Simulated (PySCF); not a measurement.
# SOF2 (thionyl fluoride) at MP2/def2-TZVP (C-PCM aniline)

Aim: the energy change on altering one bond length of SOF2 (thionyl fluoride) at MP2/def2-TZVP (C-PCM aniline), from 2 runs. 

The results are computed with PySCF 2.14.0.

1 further run of the same task is left out (it didn't finish).

## 1. The molecule

The species is SOF2 (4 atoms), meant as a singlet with charge 0. As SMILES, `O=S(F)F`. The shape is that of a PBE0-D4/def2-TZVP optimisation.

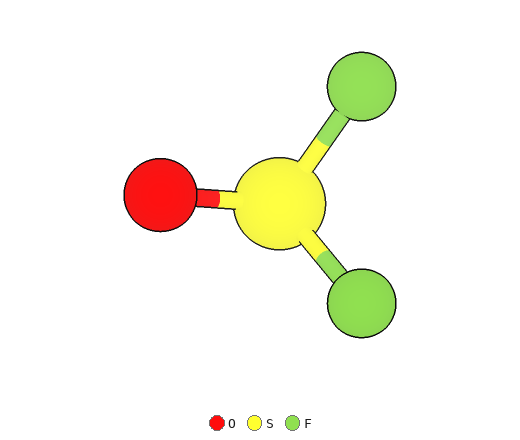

The structure, seen from a chosen angle (oxygen red, sulfur yellow, fluorine green).

## 2. A single-point energy at MP2/def2-TZVP (C-PCM aniline)

Contents of geometry.xyz:

```xyz
4

O      0.932400     0.066600    -1.017800
S     -0.151300    -0.426200    -0.245700
F     -1.124400     0.804200     0.000400
F      0.343300    -0.444600     1.263100
```

Contents of run.py:

```python
from pyscf import gto, scf, mp, solvent

system = gto.M(
    atom='geometry.xyz',
    charge=0,
    basis='def2-tzvp',
    max_memory=1860,
    verbose=3,
)

mf = scf.RHF(system)
mf = mf.PCM()
mf.with_solvent.method = 'C-PCM'
mf.with_solvent.eps = 6.8882
mf.kernel()

pt = mp.MP2(mf, frozen=8).run()
etot = pt.e_tot
print(f'total energy: {etot:.8f} hartree')
```

Started as:

```sh
$ OMP_NUM_THREADS=1 python run.py
```

What it wrote:

```text
WARN: PCM is an experimental feature. It is still in testing.
Features and APIs may be changed in the future.

converged SCF energy = -671.381720556565
E(RMP2) = -672.298542799146  E_corr = -0.9168222425812
E(SCS-RMP2) = -672.270449601962  E_corr = -0.888729045397252
total energy: -672.29854280 hartree
```

It took 17 s on 1 thread of AMD EPYC 9R14 (Zen 4), shared host; peak memory 0.52 GiB.

## 3. The distorted shape, same level

Contents of start.xyz:

```xyz
4

O      1.418950    -0.548600    -1.140850
S      0.335250    -1.041400    -0.368750
F     -1.124400     0.804200     0.000400
F      0.829850    -1.059800     1.140050
```

Contents of job.py:

```python
from pyscf import gto, scf, mp, solvent

mol = gto.M(
    atom='start.xyz',
    verbose=3,
    spin=0,
    max_memory=1860,
    basis='def2-tzvp',
    charge=0,
)

mf = scf.RHF(mol)
mf = mf.PCM()
mf.with_solvent.method = 'C-PCM'
mf.with_solvent.eps = 6.8882
mf.kernel()

pt = mp.MP2(mf, frozen=8).run()
e_tot = pt.e_tot
print('E = %.10f Eh' % e_tot)
```

Started as:

```sh
$ OMP_NUM_THREADS=1 python job.py
```

What it wrote:

```text
WARN: PCM is an experimental feature. It is still in testing.
Features and APIs may be changed in the future.

converged SCF energy = -671.274087511261
E(RMP2) = -672.218685679367  E_corr = -0.944598168106098
E(SCS-RMP2) = -672.19084525711  E_corr = -0.916757745849734
E = -672.2186856794 Eh
```

It took 20 s on 1 thread of AMD EPYC 9R14 (Zen 4), shared host; peak memory 0.54 GiB.

## 4. Outcome

Level: MP2/def2-TZVP (C-PCM aniline), 8 core orbitals frozen.

```
                                                         quantity          value
                                        first shape: total energy  -672.29854 Eh
                first shape: dipole moment (Hartree–Fock density)         2.46 D
                 first shape: HOMO energy (Hartree–Fock orbitals)      -13.39 eV
                 first shape: LUMO energy (Hartree–Fock orbitals)        3.22 eV
               first shape: HOMO–LUMO gap (Hartree–Fock orbitals)       16.61 eV
         first shape: correlation energy (8 core orbitals frozen)     -916.8 mEh
                          first shape: solvent term in the energy   -16.7 kJ/mol
                                    distorted shape: total energy  -672.21869 Eh
            distorted shape: dipole moment (Hartree–Fock density)         7.86 D
             distorted shape: HOMO energy (Hartree–Fock orbitals)      -13.33 eV
             distorted shape: LUMO energy (Hartree–Fock orbitals)       -1.28 eV
           distorted shape: HOMO–LUMO gap (Hartree–Fock orbitals)       12.06 eV
     distorted shape: correlation energy (8 core orbitals frozen)     -944.6 mEh
                      distorted shape: solvent term in the energy   -87.4 kJ/mol
energy change with the S2–F3 bond stretched from 1.588 to 2.382 Å       2.173 eV
```

In words: With the S2–F3 bond stretched from 1.588 to 2.382 Å the energy rises by 2.17 eV (50 kcal/mol). The first shape isn't relaxed at this level, so the change isn't measured from a minimum.
